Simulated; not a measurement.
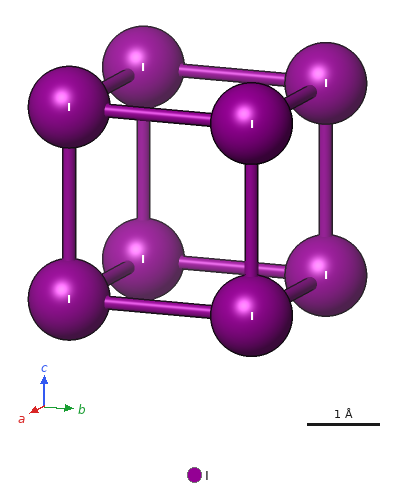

**Figure 1.** The starting structure (ball-and-stick view of the cell of the calculation, seen slightly off an axis). An atom can appear more than once, as a periodic image. Near neighbours in the periodic cell (some may lie outside the picture): I has 6 I at 2.75 Å.

Run report: I, geometry relaxation (part 1 of 2)

The run: geometry relaxation of I (Pm-3m, 1 atom in the cell). Method and program: DFT, PBE, PAW with the program's earlier generated frozen-core files (soft_1), scalar-relativistic, PAW set soft_1, no spin polarisation.

The structure was built on a prototype by a generator; it need not be a known phase. It belongs to a series of runs on one base structure; here: cell and atoms relaxed from a first guess.

### Log
```
Engine: dft, aarch64-unknown-linux-gnu
Pseudopotentials: kind: paw
Pseudopotential: I, paw, valence charge 17, recommended cutoff 420 eV (normal), [file]
Functional definition: PBE
  parameter kappa = 0.804
  parameter beta = 0.06672455060314922
  exchange = pbe_x(kappa = kappa, mu = beta*pi^2/3)
  correlation = pbe_c(beta = beta)
Crystal: 1 atoms, lattice volume = 20.873 Å³
Basis set: ecut = 420 eV, 437 PW (Γ), exchange–correlation on 40×40×40 points (8 copies of the dense FFT grid, shifted against one another)
Bands: 13, of which v1, the nominal top of the filled ones, is band 9 counted from 1 (8 counted from 0)
Symmetry: 48 space group operations
Space group: Pm-3m (ITA 221), of the structure as read, at distance tolerance 2.8e-5 Å
k-points: 84 of 2197
Non-local potential: I, projectors of the file, l = 0: 2, l = 1: 2, l = 2: 2, l = 3: 1
PAW form: soft (Blöchl's): semilocal exchange-correlation on the pseudo side does not see the compensation charge
PAW one-centre angular grid: I, 590 points (default); XC on 64 Gauss nodes
Initial density: superposition of atomic densities (chi_scale 0.1, normalization cell)
Initial wavefunctions: pseudopotential atomic-orbital guess
Functional: x = pbe(κ = 0.804, μ = 0.2195149727645171), c = pbe(β = 0.06672455060314922)
SCF iter   1: F=—  HF=-7509.823356 eV  |F-HF|=—  |Δ(HF+E_count)|=         —  Δρ=9.62e-3  dr2=1.90e-2  ethr=3.10e-3  ⟨swp⟩=7.3  Hψ=8054  notcnv=0
preconditioner: auto → none  [metal: Δε(μ)=0.094 eV  Ē_g=16.121 eV  σ=0.050 eV  W_gap=0.38  n_scr=6 (ndim 8)  ℏωp=21.5 eV  f_vac=0.000  D(μ)=0.65/eV (n_scr^D=6)  sad-step TF]
SCF iter   2: F=—  HF=-7509.816572 eV  |F-HF|=—  |Δ(HF+E_count)|=   6.78e-3  Δρ=6.36e-3  dr2=8.07e-3  ethr=1.12e-4  ⟨swp⟩=3.1  Hψ=2755  notcnv=0  defer=15
SCF iter   3: F=—  HF=-7509.814924 eV  |F-HF|=—  |Δ(HF+E_count)|=   1.65e-3  Δρ=8.83e-4  dr2=1.70e-4  ethr=4.75e-5  ⟨swp⟩=2.5  Hψ=1680  notcnv=0  defer=15
SCF iter   4: F=—  HF=-7509.814910 eV  |F-HF|=—  |Δ(HF+E_count)|=   1.39e-5  Δρ=1.20e-4  dr2=1.88e-6  ethr=1.00e-6  ⟨swp⟩=2.0  Hψ=1370  notcnv=0  defer=15
SCF iter   5: F=—  HF=-7509.814912 eV  |F-HF|=—  |Δ(HF+E_count)|=   1.42e-6  Δρ=2.74e-5  dr2=5.22e-8  ethr=5.88e-10  ⟨swp⟩=9.3  Hψ=6665  notcnv=0
SCF iter   6: F=-7509.814912 eV  HF=-7509.814912 eV  |F-HF|=9.69e-10  |Δ(HF+E_count)|=   8.84e-8  Δρ=3.89e-6  dr2=1.25e-9  ethr=3.07e-10  ⟨swp⟩=6.3  Hψ=5518  notcnv=0
SCF 1 converged in 6 iterations: F = -7509.814912 eV  dr2 = 1.25e-9
  greatest PAW one-centre occupation: 0.999 electrons in one spin orbital (limit 2), on the I atom at site 0 (counted from 0), in its partial waves of l = 2
relax step   1: F+E_penalty+E_count = -7509.81491185 eV  Δ(F+E_penalty+E_count) = +0.000e0 eV  max|allowed force component| = 0.000e0 eV/Å  Δτ_max = 0.0000 Å  P = +78.832 GPa  Ω = 20.873 Å³  (6 SCF iters, dr2 threshold 1.00e-7 eV, accepted)
Crystal: 1 atoms, lattice volume = 24.077 Å³
Basis set: ecut = 420 eV, 461 PW (Γ), exchange–correlation on 40×40×40 points (8 copies of the dense FFT grid, shifted against one another)
Initial density: handed on by an earlier stage of this run
Initial wavefunctions: those handed on with the density
iter 1 solved again at ethr=2.19e-5 eV; its pass at ethr=3.10e-3 eV (dr2=3.73e-3 eV) is discarded
SCF iter   1: F=—  HF=-7511.089196 eV  |F-HF|=—  |Δ(HF+E_count)|=         —  Δρ=3.19e-3  dr2=3.86e-3  ethr=2.19e-5  ⟨swp⟩=2.0  Hψ=10672  notcnv=0
preconditioner: auto → none  [metal: Δε(μ)=0.027 eV  Ē_g=15.305 eV  σ=0.050 eV  W_gap=0.13  n_scr=6 (ndim 8)  ℏωp=20.0 eV  f_vac=0.000  D(μ)=0.59/eV (n_scr^D=0)]
SCF iter   2: F=—  HF=-7511.088375 eV  |F-HF|=—  |Δ(HF+E_count)|=   8.20e-4  Δρ=1.23e-3  dr2=4.70e-4  ethr=2.19e-5  ⟨swp⟩=2.6  Hψ=1469  notcnv=0
SCF iter   3: F=—  HF=-7511.088451 eV  |F-HF|=—  |Δ(HF+E_count)|=   7.53e-5  Δρ=2.30e-4  dr2=1.02e-5  ethr=2.77e-6  ⟨swp⟩=2.5  Hψ=1606  notcnv=0
SCF iter   4: F=—  HF=-7511.088463 eV  |F-HF|=—  |Δ(HF+E_count)|=   1.21e-5  Δρ=6.52e-5  dr2=7.23e-7  ethr=5.99e-8  ⟨swp⟩=2.4  Hψ=1595  notcnv=0
SCF iter   5: F=-7511.088465 eV  HF=-7511.088465 eV  |F-HF|=1.57e-9  |Δ(HF+E_count)|=   2.10e-6  Δρ=4.33e-6  dr2=6.37e-9  ethr=5.88e-10  ⟨swp⟩=9.4  Hψ=6475  notcnv=0
SCF 2 converged in 5 iterations: F = -7511.088465 eV  dr2 = 6.37e-9
  Residual-converged pass: ⟨swp⟩=1.0  Hψ=1429  notcnv=0  max |occ|·‖R‖ = 7.0e-9 eV (tolerance 1.0e-8 eV)  dr2=6.37e-9  dr2_onsite=5.06e-9  max |Δocc| = 4.3e-10
relax step   2: F+E_penalty+E_count = -7511.08846476 eV  Δ(F+E_penalty+E_count) = -1.274e0 eV  max|allowed force component| = 0.000e0 eV/Å  Δτ_max = 0.0000 Å  P = +50.095 GPa  Ω = 24.077 Å³  energy of the carried Pulay correction = -1.127e-3 eV  (5 SCF iters, dr2 threshold 1.00e-7 eV, accepted)
Crystal: 1 atoms, lattice volume = 27.593 Å³
Basis set: ecut = 420 eV, 515 PW (Γ), exchange–correlation on 40×40×40 points (8 copies of the dense FFT grid, shifted against one another)
iter 1 solved again at ethr=3.11e-5 eV; its pass at ethr=3.10e-3 eV (dr2=5.29e-3 eV) is discarded
SCF iter   1: F=—  HF=-7511.914215 eV  |F-HF|=—  |Δ(HF+E_count)|=         —  Δρ=3.17e-3  dr2=4.96e-3  ethr=3.11e-5  ⟨swp⟩=2.1  Hψ=10517  notcnv=0
preconditioner: auto → LDOS  [metal: Δε(μ)=0.062 eV  Ē_g=14.628 eV  σ=0.050 eV  W_gap=0.30  n_scr=6 (ndim 8)  ℏωp=18.7 eV  f_vac=0.033  D(μ)=0.77/eV (n_scr^D=6)  β→1.0]
SCF iter   2: F=—  HF=-7511.913399 eV  |F-HF|=—  |Δ(HF+E_count)|=   8.16e-4  Δρ=9.81e-4  dr2=1.65e-4  ethr=2.92e-5  ⟨swp⟩=2.5  Hψ=2068  notcnv=0
SCF iter   3: F=—  HF=-7511.913452 eV  |F-HF|=—  |Δ(HF+E_count)|=   5.21e-5  Δρ=4.53e-4  dr2=5.99e-5  ethr=9.71e-7  ⟨swp⟩=2.0  Hψ=1806  notcnv=0
SCF iter   4: F=—  HF=-7511.913406 eV  |F-HF|=—  |Δ(HF+E_count)|=   4.54e-5  Δρ=3.79e-5  dr2=1.07e-7  ethr=3.52e-7  ⟨swp⟩=2.0  Hψ=1806  notcnv=0
SCF iter   5: F=-7511.913407 eV  HF=-7511.913407 eV  |F-HF|=1.58e-8  |Δ(HF+E_count)|=   8.38e-7  Δρ=5.05e-6  dr2=2.15e-9  ethr=5.88e-10  ⟨swp⟩=9.0  Hψ=5850  notcnv=0
SCF 3 converged in 5 iterations: F = -7511.913407 eV  dr2 = 2.15e-9
relax step   3: F+E_penalty+E_count = -7511.91340696 eV  Δ(F+E_penalty+E_count) = -8.249e-1 eV  max|allowed force component| = 0.000e0 eV/Å  Δτ_max = 0.0000 Å  P = +27.041 GPa  Ω = 27.593 Å³  energy of the carried Pulay correction = -2.194e-3 eV  (5 SCF iters, dr2 threshold 1.00e-7 eV, accepted)
Crystal: 1 atoms, lattice volume = 31.435 Å³
Basis set: ecut = 420 eV, 619 PW (Γ), exchange–correlation on 40×40×40 points (8 copies of the dense FFT grid, shifted against one another)
iter 1 solved again at ethr=2.77e-5 eV; its pass at ethr=3.10e-3 eV (dr2=4.71e-3 eV) is discarded
SCF iter   1: F=—  HF=-7512.370329 eV  |F-HF|=—  |Δ(HF+E_count)|=         —  Δρ=2.67e-3  dr2=4.51e-3  ethr=2.77e-5  ⟨swp⟩=2.1  Hψ=10369  notcnv=0
preconditioner: auto → LDOS  [metal: Δε(μ)=0.054 eV  Ē_g=14.051 eV  σ=0.050 eV  W_gap=0.25  n_scr=6 (ndim 8)  ℏωp=17.5 eV  f_vac=0.049  D(μ)=0.90/eV (n_scr^D=6)  β→1.0]
SCF iter   2: F=—  HF=-7512.369481 eV  |F-HF|=—  |Δ(HF+E_count)|=   8.48e-4  Δρ=9.13e-4  dr2=1.71e-4  ethr=2.65e-5  ⟨swp⟩=2.6  Hψ=2078  notcnv=0
SCF iter   3: F=—  HF=-7512.369531 eV  |F-HF|=—  |Δ(HF+E_count)|=   4.94e-5  Δρ=4.03e-4  dr2=5.79e-5  ethr=1.01e-6  ⟨swp⟩=2.0  Hψ=1807  notcnv=0
SCF iter   4: F=—  HF=-7512.369501 eV  |F-HF|=—  |Δ(HF+E_count)|=   3.00e-5  Δρ=3.45e-5  dr2=1.35e-7  ethr=3.41e-7  ⟨swp⟩=2.0  Hψ=1805  notcnv=0
SCF iter   5: F=-7512.369501 eV  HF=-7512.369501 eV  |F-HF|=1.24e-8  |Δ(HF+E_count)|=   7.95e-7  Δρ=4.45e-6  dr2=3.08e-9  ethr=5.88e-10  ⟨swp⟩=9.1  Hψ=6296  notcnv=0
SCF 4 converged in 5 iterations: F = -7512.369501 eV  dr2 = 3.08e-9
relax step   4: F+E_penalty+E_count = -7512.36950132 eV  Δ(F+E_penalty+E_count) = -4.561e-1 eV  max|allowed force component| = 0.000e0 eV/Å  Δτ_max = 0.0000 Å  P = +12.352 GPa  Ω = 31.435 Å³  energy of the carried Pulay correction = -3.200e-3 eV  (5 SCF iters, dr2 threshold 1.00e-7 eV, accepted)
Crystal: 1 atoms, lattice volume = 35.731 Å³
Basis set: ecut = 420 eV, 739 PW (Γ), exchange–correlation on 40×40×40 points (8 copies of the dense FFT grid, shifted against one another)
iter 1 solved again at ethr=2.01e-5 eV; its pass at ethr=3.10e-3 eV (dr2=3.42e-3 eV) is discarded
SCF iter   1: F=—  HF=-7512.553345 eV  |F-HF|=—  |Δ(HF+E_count)|=         —  Δρ=2.09e-3  dr2=3.27e-3  ethr=2.01e-5  ⟨swp⟩=2.0  Hψ=10395  notcnv=0
preconditioner: auto → LDOS  [metal: Δε(μ)=0.019 eV  Ē_g=13.541 eV  σ=0.050 eV  W_gap=0.10  n_scr=6 (ndim 8)  ℏωp=16.4 eV  f_vac=0.072  D(μ)=1.08/eV (n_scr^D=6)  β→1.0]
SCF iter   2: F=—  HF=-7512.552441 eV  |F-HF|=—  |Δ(HF+E_count)|=   9.04e-4  Δρ=8.94e-4  dr2=1.79e-4  ethr=1.93e-5  ⟨swp⟩=2.0  Hψ=2184  notcnv=0
SCF iter   3: F=—  HF=-7512.552433 eV  |F-HF|=—  |Δ(HF+E_count)|=   8.23e-6  Δρ=3.24e-4  dr2=5.11e-5  ethr=1.05e-6  ⟨swp⟩=2.0  Hψ=1807  notcnv=0
SCF iter   4: F=—  HF=-7512.552402 eV  |F-HF|=—  |Δ(HF+E_count)|=   3.13e-5  Δρ=1.02e-4  dr2=7.15e-6  ethr=3.00e-7  ⟨swp⟩=2.9  Hψ=1814  notcnv=0
SCF iter   5: F=—  HF=-7512.552399 eV  |F-HF|=—  |Δ(HF+E_count)|=   3.20e-6  Δρ=2.23e-5  dr2=3.20e-7  ethr=4.20e-8  ⟨swp⟩=2.7  Hψ=1758  notcnv=0
SCF iter   6: F=-7512.552398 eV  HF=-7512.552398 eV  |F-HF|=4.71e-9  |Δ(HF+E_count)|=   1.64e-7  Δρ=2.81e-6  dr2=4.38e-9  ethr=5.88e-10  ⟨swp⟩=8.7  Hψ=6427  notcnv=0
SCF 5 converged in 6 iterations: F = -7512.552398 eV  dr2 = 4.38e-9
relax step   5: F+E_penalty+E_count = -7512.55239834 eV  Δ(F+E_penalty+E_count) = -1.829e-1 eV  max|allowed force component| = 0.000e0 eV/Å  Δτ_max = 0.0000 Å  P = +2.013 GPa  Ω = 35.731 Å³  energy of the carried Pulay correction = -4.167e-3 eV  (6 SCF iters, dr2 threshold 1.00e-7 eV, accepted)
Crystal: 1 atoms, lattice volume = 36.892 Å³
iter 1 solved again at ethr=9.59e-7 eV; its pass at ethr=3.10e-3 eV (dr2=1.63e-4 eV) is discarded
SCF iter   1: F=—  HF=-7512.558495 eV  |F-HF|=—  |Δ(HF+E_count)|=         —  Δρ=4.86e-4  dr2=1.65e-4  ethr=9.59e-7  ⟨swp⟩=2.7  Hψ=9941  notcnv=0
preconditioner: auto → LDOS  [metal: Δε(μ)=0.011 eV  Ē_g=13.434 eV  σ=0.050 eV  W_gap=0.06  n_scr=6 (ndim 8)  ℏωp=16.2 eV  f_vac=0.074  D(μ)=1.13/eV (n_scr^D=6)  β→1.0]
SCF iter   2: F=—  HF=-7512.558425 eV  |F-HF|=—  |Δ(HF+E_count)|=   6.99e-5  Δρ=2.45e-4  dr2=1.33e-5  ethr=9.59e-7  ⟨swp⟩=2.0  Hψ=1808  notcnv=0
SCF iter   3: F=—  HF=-7512.558389 eV  |F-HF|=—  |Δ(HF+E_count)|=   3.65e-5  Δρ=6.48e-5  dr2=2.34e-6  ethr=7.80e-8  ⟨swp⟩=2.0  Hψ=1808  notcnv=0
SCF iter   4: F=-7512.558389 eV  HF=-7512.558389 eV  |F-HF|=1.06e-8  |Δ(HF+E_count)|=   2.31e-7  Δρ=1.20e-5  dr2=7.49e-8  ethr=5.88e-10  ⟨swp⟩=7.2  Hψ=6888  notcnv=0
SCF 6 converged in 4 iterations: F = -7512.558389 eV  dr2 = 7.49e-8
  greatest PAW one-centre occupation: 1.000 electrons in one spin orbital (limit 2), on the I atom at site 0 (counted from 0), in its partial waves of l = 2
relax step   6: F+E_penalty+E_count = -7512.55838857 eV  Δ(F+E_penalty+E_count) = -5.990e-3 eV  max|allowed force component| = 0.000e0 eV/Å  Δτ_max = 0.0000 Å  P = -0.273 GPa  Ω = 36.892 Å³  energy of the carried Pulay correction = -4.405e-3 eV  (4 SCF iters, dr2 threshold 1.00e-7 eV, accepted)
Crystal: 1 atoms, lattice volume = 36.750 Å³
iter 1 solved again at ethr=2.05e-8 eV; its pass at ethr=3.10e-3 eV (dr2=3.49e-6 eV) is discarded
SCF iter   1: F=—  HF=-7512.558568 eV  |F-HF|=—  |Δ(HF+E_count)|=         —  Δρ=5.15e-5  dr2=1.63e-6  ethr=2.05e-8  ⟨swp⟩=3.1  Hψ=9392  notcnv=0
preconditioner: auto → LDOS  [metal: Δε(μ)=0.006 eV  Ē_g=13.451 eV  σ=0.050 eV  W_gap=0.03  n_scr=6 (ndim 8)  ℏωp=16.2 eV  f_vac=0.068  D(μ)=1.12/eV (n_scr^D=6)  β→1.0]
SCF iter   2: F=—  HF=-7512.558538 eV  |F-HF|=—  |Δ(HF+E_count)|=   2.99e-5  Δρ=2.84e-5  dr2=1.92e-7  ethr=9.57e-9  ⟨swp⟩=2.0  Hψ=1810  notcnv=0
SCF iter   3: F=-7512.558538 eV  HF=-7512.558538 eV  |F-HF|=3.71e-9  |Δ(HF+E_count)|=   1.60e-7  Δρ=5.71e-6  dr2=1.88e-8  ethr=5.88e-10  ⟨swp⟩=8.7  Hψ=6179  notcnv=0
SCF 7 converged in 3 iterations: F = -7512.558538 eV  dr2 = 1.88e-8
relax step   7: F+E_penalty+E_count = -7512.55853826 eV  Δ(F+E_penalty+E_count) = -1.497e-4 eV  max|allowed force component| = 0.000e0 eV/Å  Δτ_max = 0.0000 Å  P = +0.001 GPa  Ω = 36.750 Å³  energy of the carried Pulay correction = -4.377e-3 eV  (3 SCF iters, dr2 threshold 1.00e-7 eV, accepted)
Basis set: ecut = 420 eV, 739 PW (Γ), exchange–correlation on 48×48×48 points (8 copies of the dense FFT grid, shifted against one another)
Initial wavefunctions: pseudopotential atomic-orbital guess (no wavefunctions were taken with the density)
iter 1 solved again at ethr=7.10e-6 eV; its pass at ethr=3.10e-3 eV (dr2=1.21e-3 eV) is discarded
SCF iter   1: F=—  HF=-7512.611403 eV  |F-HF|=—  |Δ(HF+E_count)|=         —  Δρ=5.51e-3  dr2=8.24e-4  ethr=7.10e-6  ⟨swp⟩=2.4  Hψ=10441  notcnv=0
preconditioner: auto → LDOS  [metal: Δε(μ)=0.012 eV  Ē_g=13.432 eV  σ=0.050 eV  W_gap=0.06  n_scr=6 (ndim 8)  ℏωp=16.2 eV  f_vac=0.069  D(μ)=1.12/eV (n_scr^D=6)  β→1.0]
SCF iter   2: F=—  HF=-7512.649257 eV  |F-HF|=—  |Δ(HF+E_count)|=   3.79e-2  Δρ=8.68e-4  dr2=2.54e-4  ethr=4.85e-6  ⟨swp⟩=2.0  Hψ=2186  notcnv=0
SCF iter   3: F=—  HF=-7512.648950 eV  |F-HF|=—  |Δ(HF+E_count)|=   3.07e-4  Δρ=2.57e-4  dr2=2.59e-6  ethr=1.49e-6  ⟨swp⟩=2.0  Hψ=1807  notcnv=0
SCF iter   4: F=—  HF=-7512.649045 eV  |F-HF|=—  |Δ(HF+E_count)|=   9.43e-5  Δρ=1.51e-5  dr2=5.02e-8  ethr=1.52e-8  ⟨swp⟩=2.0  Hψ=1413  notcnv=0
SCF iter   5: F=—  HF=-7512.649045 eV  |F-HF|=—  |Δ(HF+E_count)|=   1.63e-8  Δρ=2.33e-6  dr2=1.86e-9  ethr=2.95e-10  ⟨swp⟩=2.1  Hψ=1415  notcnv=0
SCF iter   6: F=-7512.649045 eV  HF=-7512.649045 eV  |F-HF|=1.46e-11  |Δ(HF+E_count)|=   1.81e-9  Δρ=1.62e-7  dr2=9.24e-12  ethr=1.00e-12  ⟨swp⟩=6.7  Hψ=7019  notcnv=0
SCF 8 converged in 6 iterations: F = -7512.649045 eV  dr2 = 9.24e-12
relax step   8: F+E_penalty+E_count = -7512.64904452 eV  Δ(F+E_penalty+E_count) = -9.051e-2 eV  max|allowed force component| = 0.000e0 eV/Å  Δτ_max = 0.0000 Å  P = +3.878 GPa  Ω = 36.750 Å³  stress off target by 3.88e0 GPa  SCF on the basis re-selected at this cell (its energy is not comparable with the rows above)  (6 SCF iters)
basis re-selected at this cell: Δ(F+E_penalty+E_count) = -9.051e-2 eV, ΔP = +3.878 GPa vs the last step (what re-selecting the basis moved, of the pressure what is left beyond the Pulay correction that the steps carried, after the strain that the cell walked since its last selection, with what the two solves' SCF thresholds leave and, on support functions, any second-order correction that the steps lacked; it is no measure of the basis error at this ecutwfc). The dense FFT grid was sized anew with the basis: this SCF ran on 24×24×24 points, the steps before it on 20×20×20, so part of this shift can come from that change (see relax.cell in the input reference). This SCF's stress stands 3.88e0 GPa from its target on what of the cell is left free (relax.cell.stress_tol is 5.00e-2 GPa) and its largest allowed force component is 0.00e0 eV/Å (relax.f_tol is 5.00e-3 eV/Å): not within both, so this SCF does not close the relaxation
Crystal: 1 atoms, lattice volume = 38.800 Å³
Basis set: ecut = 420 eV, 751 PW (Γ), exchange–correlation on 48×48×48 points (8 copies of the dense FFT grid, shifted against one another)
iter 1 solved again at ethr=1.83e-6 eV; its pass at ethr=3.10e-3 eV (dr2=3.12e-4 eV) is discarded
SCF iter   1: F=—  HF=-7512.685004 eV  |F-HF|=—  |Δ(HF+E_count)|=         —  Δρ=5.90e-4  dr2=2.67e-4  ethr=1.83e-6  ⟨swp⟩=2.2  Hψ=10604  notcnv=0
preconditioner: auto → LDOS  [metal: Δε(μ)=0.015 eV  Ē_g=13.217 eV  σ=0.050 eV  W_gap=0.07  n_scr=6 (ndim 8)  ℏωp=15.8 eV  f_vac=0.082  D(μ)=1.21/eV (n_scr^D=6)  β→1.0]
SCF iter   2: F=—  HF=-7512.684966 eV  |F-HF|=—  |Δ(HF+E_count)|=   3.90e-5  Δρ=1.84e-4  dr2=1.29e-5  ethr=1.57e-6  ⟨swp⟩=2.1  Hψ=1438  notcnv=0
SCF iter   3: F=—  HF=-7512.684973 eV  |F-HF|=—  |Δ(HF+E_count)|=   7.78e-6  Δρ=8.82e-5  dr2=3.21e-6  ethr=7.59e-8  ⟨swp⟩=2.0  Hψ=1805  notcnv=0
SCF iter   4: F=-7512.684971 eV  HF=-7512.684971 eV  |F-HF|=1.51e-7  |Δ(HF+E_count)|=   2.51e-6  Δρ=1.40e-5  dr2=2.54e-8  ethr=5.88e-10  ⟨swp⟩=7.7  Hψ=7018  notcnv=0
SCF 9 converged in 4 iterations: F = -7512.684971 eV  dr2 = 2.54e-8
relax step   9: F+E_penalty+E_count = -7512.68497092 eV  Δ(F+E_penalty+E_count) = -3.593e-2 eV  max|allowed force component| = 0.000e0 eV/Å  Δτ_max = 0.0000 Å  P = +1.872 GPa  Ω = 38.800 Å³  energy of the carried Pulay correction = -1.791e-4 eV  (4 SCF iters, dr2 threshold 1.00e-7 eV, accepted)
Crystal: 1 atoms, lattice volume = 40.929 Å³
Basis set: ecut = 420 eV, 799 PW (Γ), exchange–correlation on 48×48×48 points (8 copies of the dense FFT grid, shifted against one another)
iter 1 solved again at ethr=1.35e-6 eV; its pass at ethr=3.10e-3 eV (dr2=2.30e-4 eV) is discarded
SCF iter   1: F=—  HF=-7512.699090 eV  |F-HF|=—  |Δ(HF+E_count)|=         —  Δρ=4.88e-4  dr2=1.91e-4  ethr=1.35e-6  ⟨swp⟩=2.4  Hψ=10551  notcnv=0
preconditioner: auto → LDOS  [metal: Δε(μ)=0.014 eV  Ē_g=13.030 eV  σ=0.050 eV  W_gap=0.07  n_scr=6 (ndim 8)  ℏωp=15.4 eV  f_vac=0.105  D(μ)=1.31/eV (n_scr^D=6)  β→1.0]
SCF iter   2: F=—  HF=-7512.699069 eV  |F-HF|=—  |Δ(HF+E_count)|=   2.12e-5  Δρ=1.54e-4  dr2=1.01e-5  ethr=1.12e-6  ⟨swp⟩=2.2  Hψ=1479  notcnv=0
SCF iter   3: F=—  HF=-7512.699069 eV  |F-HF|=—  |Δ(HF+E_count)|=   3.33e-7  Δρ=7.46e-5  dr2=2.41e-6  ethr=5.94e-8  ⟨swp⟩=2.0  Hψ=1805  notcnv=0
SCF iter   4: F=-7512.699067 eV  HF=-7512.699067 eV  |F-HF|=1.23e-7  |Δ(HF+E_count)|=   1.88e-6  Δρ=1.23e-5  dr2=2.25e-8  ethr=5.88e-10  ⟨swp⟩=7.8  Hψ=7267  notcnv=0
SCF 10 converged in 4 iterations: F = -7512.699067 eV  dr2 = 2.25e-8
```

Cost: the run behind this took 24 s of wall time on one thread of Arm Neoverse V1, with a peak memory of 0.31 GiB. Command: `dft run input.yaml --threads 1 --pin off --max-ram 2048MiB --backend cpu --events-out ev --progress --plain --runs-dir out`. The host was shared, so the time is rough. The program was a development build.
